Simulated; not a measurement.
# LuAuC6: a trial structure relaxed, part 3 of 3

The task: take a trial cell of LuAuC6 to zero force and stress.

DFT PBE, scalar-relativistic, plane waves, PAW. The steps go on from the part before.

### 4 Final relaxation

The end of the coarse run is made exact in the group found at a tolerance of 0.06 Å and reduced to its primitive cell.

Input file input.yaml:

```yaml
crystal:
  lattice:
    - [4.3898723273, 0.0, 0.0]
    - [0.0, 4.3898723273, 0.0]
    - [0.0, 0.0, 4.3898723273]
  atoms:
    - { symbol: Lu, position: [0.0, 0.0, 0.0] }
    - { symbol: C, position: [0.5, 0.0, 0.0] }
    - { symbol: C, position: [0.0, 0.5, 0.0] }
    - { symbol: C, position: [0.0, 0.0, 0.5] }
    - { symbol: C, position: [0.0, 0.5, 0.5] }
    - { symbol: C, position: [0.5, 0.0, 0.5] }
    - { symbol: C, position: [0.5, 0.5, 0.0] }
    - { symbol: Au, position: [0.5, 0.5, 0.5] }
basis:
  ecutwfc: 420
kpoints:
  mp_grid: { grid: [8, 8, 8] }
hamiltonian:
  xc: pbe
scf:
  occupations: { method: gaussian, width: 0.1 }
output:
  forces: true
  stress: true
  eigenvalues: true
  write_density: true
  write_potential: true
  elf: true
  volumetric_format: npy
relax:
  adjacent_minimum: "off"
  f_tol: 0.01
  max_steps: 80
  cell: { stress_tol: 0.05 }
```

Run with:

```bash
$ dft run input.yaml --threads 1 --pin off --max-ram 2048MiB --backend cpu --events-out ev --progress --plain --runs-dir out
```

The program printed:

```text
Warning: RAYON_NUM_THREADS=1 ignored (pool sized by the plan → 1); use --threads N
Engine: dft, aarch64-unknown-linux-gnu
Pseudopotentials: kind: paw
Pseudopotential: Lu, paw, valence charge 25, recommended cutoff 420 eV (normal), Lu.paw
Pseudopotential: C, paw, valence charge 4, recommended cutoff 420 eV (normal), C.paw
Pseudopotential: Au, paw, valence charge 19, recommended cutoff 420 eV (normal), Au.paw
Functional definition: PBE
  parameter kappa = 0.804
  parameter beta = 0.06672455060314922
  exchange = pbe_x(kappa = kappa, mu = beta*pi^2/3)
  correlation = pbe_c(beta = beta)
Crystal: 8 atoms, lattice volume = 84.597 Å³
Basis set: ecut = 420 eV, 1647 PW (Γ), exchange–correlation on 60×60×60 points (8 copies of the dense FFT grid, shifted against one another)
Bands: 42, of which v1, the nominal top of the filled ones, is band 34 counted from 1 (33 counted from 0)
Symmetry: 48 space group operations
Space group: Pm-3m (ITA 221), of the structure as read, at distance tolerance 4.4e-5 Å
k-points: 35 of 512
Non-local potential: Lu, projectors of the file, l = 0: 3, l = 1: 2, l = 2: 2, l = 3: 3
Non-local potential: C, projectors of the file, l = 0: 2, l = 1: 2, l = 2: 1
Non-local potential: Au, projectors of the file, l = 0: 3, l = 1: 2, l = 2: 2, l = 3: 1
PAW form: soft (Blöchl's): semilocal exchange-correlation on the pseudo side does not see the compensation charge
PAW one-centre angular grid: Lu, 590 points (default); XC on 64 Gauss nodes
PAW one-centre angular grid: C, 110 points (default); XC on 64 Gauss nodes
PAW one-centre angular grid: Au, 590 points (default); XC on 64 Gauss nodes
Initial density: superposition of atomic densities (neutral atoms: chi_scale 0, normalization atom), corrected by the library's trained network
Initial wavefunctions: pseudopotential atomic-orbital guess
Functional: x = pbe(κ = 0.804, μ = 0.2195149727645171), c = pbe(β = 0.06672455060314922)
SCF iter   1: F=—  HF=-29366.285466 eV  |F-HF|=—  |Δ(HF+E_count)|=         —  Δρ=1.38e-2  dr2=1.84e-1  ethr=1.77e-3  ⟨swp⟩=5.9  Hψ=6629  notcnv=0
preconditioner: auto → Kerker (q_TF=auto, 2.631 Å⁻¹)  [metal: Δε(μ)=0.056 eV  Ē_g=9.658 eV  σ=0.100 eV  W_gap=0.29  n_scr=26 (ndim 8)  ℏωp=30.7 eV  f_vac=0.000  D(μ)=4.40/eV (n_scr^D=32)]
SCF iter   2: F=—  HF=-29366.259029 eV  |F-HF|=—  |Δ(HF+E_count)|=   2.64e-2  Δρ=6.15e-3  dr2=3.64e-2  ethr=2.71e-4  ⟨swp⟩=2.2  Hψ=2812  notcnv=0  defer=8
SCF iter   3: F=—  HF=-29366.254740 eV  |F-HF|=—  |Δ(HF+E_count)|=   4.29e-3  Δρ=2.47e-3  dr2=5.93e-3  ethr=5.35e-5  ⟨swp⟩=2.1  Hψ=2266  notcnv=0  defer=8
SCF iter   4: F=—  HF=-29366.253969 eV  |F-HF|=—  |Δ(HF+E_count)|=   7.71e-4  Δρ=7.04e-4  dr2=3.52e-4  ethr=8.72e-6  ⟨swp⟩=2.1  Hψ=2359  notcnv=0  defer=8
SCF iter   5: F=—  HF=-29366.254124 eV  |F-HF|=—  |Δ(HF+E_count)|=   1.55e-4  Δρ=2.35e-4  dr2=3.91e-5  ethr=5.18e-7  ⟨swp⟩=2.4  Hψ=2529  notcnv=0  defer=8
SCF iter   6: F=—  HF=-29366.254222 eV  |F-HF|=—  |Δ(HF+E_count)|=   9.84e-5  Δρ=7.95e-5  dr2=4.75e-6  ethr=5.75e-8  ⟨swp⟩=2.0  Hψ=2538  notcnv=0  defer=13
SCF iter   7: F=—  HF=-29366.254222 eV  |F-HF|=—  |Δ(HF+E_count)|=   4.04e-8  Δρ=2.28e-5  dr2=5.07e-7  ethr=6.98e-9  ⟨swp⟩=2.1  Hψ=2547  notcnv=0  defer=13
SCF iter   8: F=-29366.254223 eV  HF=-29366.254223 eV  |F-HF|=4.39e-8  |Δ(HF+E_count)|=   1.96e-7  Δρ=9.15e-6  dr2=5.68e-8  ethr=1.47e-10  ⟨swp⟩=17.3  Hψ=16344  notcnv=0
SCF 1 converged in 8 iterations: F = -29366.254223 eV  dr2 = 5.68e-8
relax step   1: F+E_penalty+E_count = -29366.25422259 eV  Δ(F+E_penalty+E_count) = +0.000e0 eV  max|allowed force component| = 4.132e-29 eV/Å  Δτ_max = 0.0000 Å  P = -0.368 GPa  Ω = 84.597 Å³  (8 SCF iters, dr2 threshold 1.00e-7 eV, accepted)
Crystal: 8 atoms, lattice volume = 84.413 Å³
Initial density: handed on by an earlier stage of this run
Initial wavefunctions: those handed on with the density
iter 1 solved again at ethr=1.34e-6 eV; its pass at ethr=3.10e-3 eV (dr2=9.12e-4 eV) is discarded
SCF iter   1: F=—  HF=-29366.254994 eV  |F-HF|=—  |Δ(HF+E_count)|=         —  Δρ=6.94e-4  dr2=9.53e-4  ethr=1.34e-6  ⟨swp⟩=2.0  Hψ=7056  notcnv=0
preconditioner: auto → Kerker (q_TF=auto, 2.632 Å⁻¹)  [metal: Δε(μ)=0.039 eV  Ē_g=9.765 eV  σ=0.100 eV  W_gap=0.22  n_scr=26 (ndim 8)  ℏωp=30.8 eV  f_vac=0.000  D(μ)=3.96/eV (n_scr^D=32)]
SCF iter   2: F=—  HF=-29366.254881 eV  |F-HF|=—  |Δ(HF+E_count)|=   1.13e-4  Δρ=3.59e-4  dr2=3.10e-4  ethr=1.34e-6  ⟨swp⟩=1.0  Hψ=1470  notcnv=0
SCF iter   3: F=—  HF=-29366.254936 eV  |F-HF|=—  |Δ(HF+E_count)|=   5.45e-5  Δρ=1.18e-4  dr2=9.73e-6  ethr=4.55e-7  ⟨swp⟩=2.1  Hψ=2198  notcnv=0
SCF iter   4: F=—  HF=-29366.254935 eV  |F-HF|=—  |Δ(HF+E_count)|=   9.61e-7  Δρ=6.27e-5  dr2=2.83e-6  ethr=1.43e-8  ⟨swp⟩=2.4  Hψ=2712  notcnv=0
SCF iter   5: F=—  HF=-29366.254933 eV  |F-HF|=—  |Δ(HF+E_count)|=   1.52e-6  Δρ=2.54e-5  dr2=1.03e-6  ethr=4.17e-9  ⟨swp⟩=2.9  Hψ=2895  notcnv=0
SCF iter   6: F=-29366.254933 eV  HF=-29366.254933 eV  |F-HF|=6.73e-8  |Δ(HF+E_count)|=   1.33e-7  Δρ=9.65e-6  dr2=8.45e-8  ethr=4.98e-10  ⟨swp⟩=10.8  Hψ=14200  notcnv=0
SCF 2 converged in 6 iterations: F = -29366.254933 eV  dr2 = 8.45e-8
relax step   2: F+E_penalty+E_count = -29366.25493317 eV  Δ(F+E_penalty+E_count) = -7.106e-4 eV  max|allowed force component| = 7.165e-30 eV/Å  Δτ_max = 0.0000 Å  P = -0.030 GPa  Ω = 84.413 Å³  energy of the carried Pulay correction = +4.811e-4 eV  (6 SCF iters, dr2 threshold 3.39e-7 eV, accepted)
Initial wavefunctions: pseudopotential atomic-orbital guess (no wavefunctions were taken with the density)
iter 1 solved again at ethr=4.87e-8 eV; its pass at ethr=3.10e-3 eV (dr2=3.31e-5 eV) is discarded
SCF iter   1: F=—  HF=-29366.254513 eV  |F-HF|=—  |Δ(HF+E_count)|=         —  Δρ=1.50e-5  dr2=1.34e-7  ethr=4.87e-8  ⟨swp⟩=4.8  Hψ=12420  notcnv=0
preconditioner: auto → Kerker (q_TF=auto, 2.632 Å⁻¹)  [metal: Δε(μ)=0.035 eV  Ē_g=9.765 eV  σ=0.100 eV  W_gap=0.19  n_scr=26 (ndim 8)  ℏωp=30.8 eV  f_vac=0.000  D(μ)=3.99/eV (n_scr^D=32)]
SCF iter   2: F=—  HF=-29366.254624 eV  |F-HF|=—  |Δ(HF+E_count)|=   1.11e-4  Δρ=5.41e-6  dr2=1.19e-8  ethr=1.97e-10  ⟨swp⟩=3.0  Hψ=3520  notcnv=0
SCF iter   3: F=—  HF=-29366.254624 eV  |F-HF|=—  |Δ(HF+E_count)|=   2.77e-9  Δρ=2.20e-6  dr2=2.02e-9  ethr=1.74e-11  ⟨swp⟩=2.2  Hψ=2590  notcnv=0
SCF iter   4: F=—  HF=-29366.254624 eV  |F-HF|=—  |Δ(HF+E_count)|=  8.80e-10  Δρ=1.07e-6  dr2=7.81e-10  ethr=2.97e-12  ⟨swp⟩=2.1  Hψ=2617  notcnv=0
SCF iter   5: F=—  HF=-29366.254624 eV  |F-HF|=—  |Δ(HF+E_count)|=  1.78e-10  Δρ=3.39e-7  dr2=1.64e-10  ethr=1.15e-12  ⟨swp⟩=2.2  Hψ=2315  notcnv=0
SCF iter   6: F=-29366.254624 eV  HF=-29366.254624 eV  |F-HF|=1.09e-11  |Δ(HF+E_count)|=  3.64e-12  Δρ=8.56e-8  dr2=1.18e-11  ethr=1.00e-12  ⟨swp⟩=8.5  Hψ=9659  notcnv=0
SCF 3 converged in 6 iterations: F = -29366.254624 eV  dr2 = 1.18e-11
relax step   3: F+E_penalty+E_count = -29366.25462397 eV  Δ(F+E_penalty+E_count) = +3.092e-4 eV  max|allowed force component| = 7.593e-30 eV/Å  Δτ_max = 0.0000 Å  P = -0.037 GPa  Ω = 84.413 Å³  stress off target by 3.69e-2 GPa  SCF on the basis re-selected at this cell (its energy is not comparable with the rows above)  (6 SCF iters)
basis re-selected at this cell: Δ(F+E_penalty+E_count) = +3.092e-4 eV, ΔP = -0.007 GPa vs the last step (what re-selecting the basis moved, of the pressure what is left beyond the Pulay correction that the steps carried, after the strain that the cell walked since its last selection, with what the two solves' SCF thresholds leave and, on support functions, any second-order correction that the steps lacked; it is no measure of the basis error at this ecutwfc). This SCF's stress stands 3.69e-2 GPa from its target on what of the cell is left free (relax.cell.stress_tol is 5.00e-2 GPa) and its largest allowed force component is 7.59e-30 eV/Å (relax.f_tol is 1.00e-2 eV/Å): within both
SCF converged after 6 iterations
Free energy (F): -29366.254624 eV
Harris-Foulkes:  -29366.254624 eV  (|F-HF|=1.09e-11)
Internal energy: -29366.234681 eV  (E = F + TS)
E sigma→0 (E₀):  -29366.244652 eV
Entropy (-TS):   -0.019943 eV (-2.493 meV/atom)
Fermi energy:    13.492044 eV
--- Per-component energies (eV) ---
  E_band       = -173.648268
  E_kinetic    = 1514.231796
  E_local      = -9401.868077  (includes V_loc(G=0)·N_el)
  E_nonlocal   = 805.494464
  E_hartree    = 3911.466215
  E_xc         = -727.861139
  E_vxc        = -882.190791  (∫ρ·V_xc dr)
  E_paw        = -17662.548932  (= ΣΔE_a)
  E_vpaw       = -32.249592  (= ΣTr[D̂ρ^β])
  E_aug_tail   = 0.001581  (compensation charges beyond the density's cutoff)
  E_ewald      = -7805.150589
  E_smearing   = -0.019943  (= −TS)
  E_closure    = 0.000000  (closes the sum)
  Σ components = -29366.254624   (vs F -29366.254624, Δ=0.00e0)
--- Forces (eV/Å), atoms counted from 1 ---
  atom   1  Lu     0.00000000     0.00000000     0.00000000
  atom   2  C      0.00000000    -0.00000000     0.00000000
  atom   3  C     -0.00000000     0.00000000     0.00000000
  atom   4  C      0.00000000     0.00000000     0.00000000
  atom   5  C     -0.00000000    -0.00000000     0.00000000
  atom   6  C     -0.00000000     0.00000000     0.00000000
  atom   7  C      0.00000000     0.00000000    -0.00000000
  atom   8  Au    -0.00000000    -0.00000000     0.00000000
  max |Σ_I F_I| component: 6.57e-30 eV/Å
--- Stress (GPa, compression-positive) ---
       -0.036918      -0.000000       0.000000
       -0.000000      -0.036918       0.000000
        0.000000       0.000000      -0.036918
  P = ⅓ Tr σ = -0.0369 GPa (-0.369 kbar)
--- Band table (eV; the first three rows and the last of 35) ---
  k-point 0: bands = ["-93.3826", "-44.7698", "-44.7698", "-44.7698", "-41.0175", "-11.9441", "-11.9441", "-11.9441", "-1.1235", "1.7945", "1.7945", "5.7479", "5.7479", "7.3348", "7.8933", "7.8933", "7.8933", "8.4037", "8.4037", "8.4037", "9.3983", "9.3983", "9.3983", "9.7350", "9.7350", "9.7350", "9.9060", "10.4884", "10.4884", "10.4884", "11.6515", "11.6515", "12.8718", "12.8718", "12.8718", "14.9880", "14.9880", "14.9880", "17.0728", "17.0728", "17.0728", "19.0326"]
  k-point 1: bands = ["-93.3826", "-44.7698", "-44.7698", "-44.7698", "-41.0175", "-11.9539", "-11.9433", "-11.9433", "-1.0038", "1.7640", "1.8751", "5.4342", "5.8250", "6.6441", "7.7443", "7.7443", "8.4072", "8.4269", "8.4269", "8.6505", "9.5107", "9.5107", "9.5445", "9.7362", "9.7362", "9.7417", "9.9070", "10.5150", "10.5150", "10.6099", "10.9827", "11.8448", "12.8266", "12.8266", "13.4301", "14.5609", "14.8658", "14.8658", "17.0645", "17.4307", "17.4307", "19.3296"]
  k-point 2: bands = ["-93.3826", "-44.7698", "-44.7697", "-44.7697", "-41.0175", "-11.9774", "-11.9414", "-11.9414", "-0.6586", "1.5872", "2.1107", "4.7537", "5.8516", "6.3895", "7.4921", "7.4921", "8.4075", "8.4075", "8.4156", "8.6198", "9.6893", "9.6893", "9.7139", "9.7527", "9.7527", "9.7691", "9.9096", "10.6559", "10.6559", "10.8197", "10.8208", "12.5864", "12.6987", "12.6987", "13.3537", "14.4461", "14.6554", "14.6554", "17.0443", "18.2249", "18.2249", "18.2807"]
  k-point 34: bands = ["-93.3826", "-44.7697", "-44.7697", "-44.7697", "-41.0171", "-11.9937", "-11.9937", "-11.9937", "2.7274", "2.7274", "2.7274", "3.5132", "3.5132", "3.5132", "6.3567", "6.4222", "6.4222", "8.7260", "8.7260", "8.7260", "9.3915", "9.8703", "9.8703", "9.8703", "9.9211", "9.9732", "9.9732", "9.9732", "10.9518", "10.9518", "14.1405", "14.1405", "14.1405", "14.3218", "14.3218", "14.3218", "14.3238", "14.3238", "14.3238", "16.6106", "16.6106", "16.6106"]
--- Relaxed structure (2 steps of the walk, 2 accepted, 1 SCFs on fresh bases) ---
  F+E_penalty+E_count = -29366.25462397 eV   max|allowed force component| = 7.593e-30 eV/Å   (the final SCF, on the basis selected at the relaxed cell)
  cell:  # Å, volume = 84.4127 Å³
    - [4.386679526814765, 0.0, 0.0]
    - [-6.419766481290786e-35, 4.386679526814765, 0.0]
    - [-3.209883240645393e-35, 0.0, 4.386679526814765]
  atoms:
    - { symbol: Lu, position: [-1.6423481476231685e-37, 3.927354266055404e-38, -2.374264169933494e-37] }
    - { symbol: C, position: [0.5, -4.462902575062958e-37, 3.391805957047849e-38] }
    - { symbol: C, position: [6.355173266889646e-37, 0.5, 1.963677133027702e-38] }
    - { symbol: C, position: [6.355173266889646e-37, 2.499225442035257e-38, 0.5] }
    - { symbol: C, position: [-1.6423481476231662e-37, 0.5, 0.5] }
    - { symbol: C, position: [0.5, 3.927354266055404e-38, 0.5] }
    - { symbol: C, position: [0.5, 0.5, 1.624496537322917e-37] }
    - { symbol: Au, position: [0.5, 0.5, 0.5] }
```

Wall time 32 s (1 thread of Arm Neoverse V1, shared host); peak memory 0.42 GiB.

Step by step:

| step | energy from step 1 (eV/cell) | largest force component (eV/Å) | pressure (GPa) | volume (Å³) |
| --- | --- | --- | --- | --- |
| 1 | 0.0000 | 0.0000 | -0.37 | 84.60 |
| 2 | -0.0007 | 0.0000 | -0.03 | 84.41 |
| 3 | -0.0004 | 0.0000 | -0.04 | 84.41 |

Step 1 is the start. Step 3 repeats the geometry before it on a plane-wave basis chosen anew for that cell, so its energy need not be comparable with the rows above.

|  | before | after | change |
| --- | --- | --- | --- |
| a (Å) | 4.390 | 4.387 | -0.1 % |
| b (Å) | 4.390 | 4.387 | -0.1 % |
| c (Å) | 4.390 | 4.387 | -0.1 % |
| volume (Å³/atom) | 10.57 | 10.55 | -0.2 % |
| shortest distance (Å) | 2.195 | 2.193 | -0.1 % |
| space group (0.01 Å) | Pm-3m | Pm-3m | same |

The run keeps the 48 symmetry operations of the start, so it could not have lowered the symmetry.

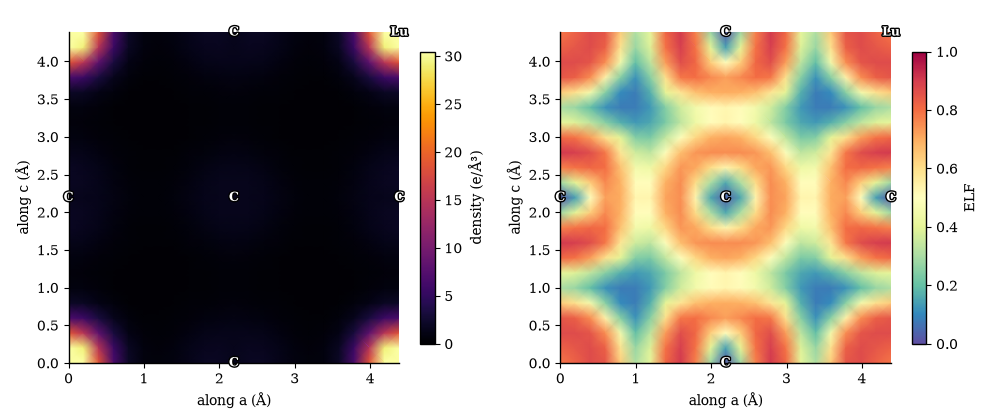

Density (left) and ELF (right) in a lattice plane of the grid's cell (edges 4.39 and 4.39 Å, at 0.000 of the third edge), which holds Lu and C. Only atoms in the plane are labelled; the density scale stops at 30.48 e/Å³. Both are smooth fields of the valence electrons: close to the nuclei they are not physical.

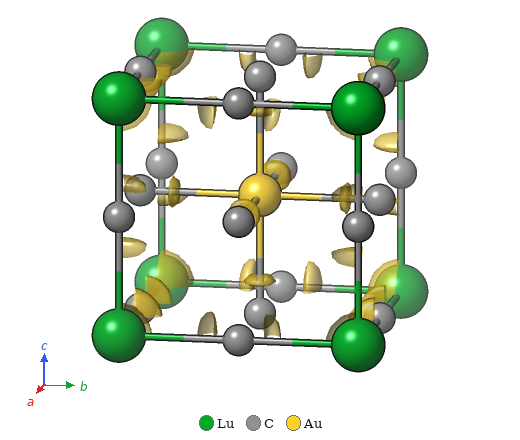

Surface of ELF = 0.84, drawn in one cell.

The highest ELF values outside the cores: 0.90 in the shell around C, 0.6 Å from C.

### 5 Results

What follows sums up all 3 parts. Changes of volume or cell count from the first structure of part 1.

| quantity | value |
| --- | --- |
| symmetry at the end (tolerance 0.05 Å) | space group Pm-3m (No. 221) |
| conventional cell | a = 4.387 Å, b = 4.387 Å, c = 4.387 Å, α = 90.00°, β = 90.00°, γ = 90.00° |
| volume | 10.55 Å³/atom |
| energy over the elements | +2.65 eV/atom |
| gap on the mesh | none (metal) |

The space group Pm-3m (No. 221) is kept, and the volume per atom shrinks by 43.3 % from the first guess. The formation energy is positive, so the separate elements lie lower. No finished test with a distortion of lower symmetry is shown, so the end may be a saddle point. Spin-orbit coupling is left out for Au, Lu.
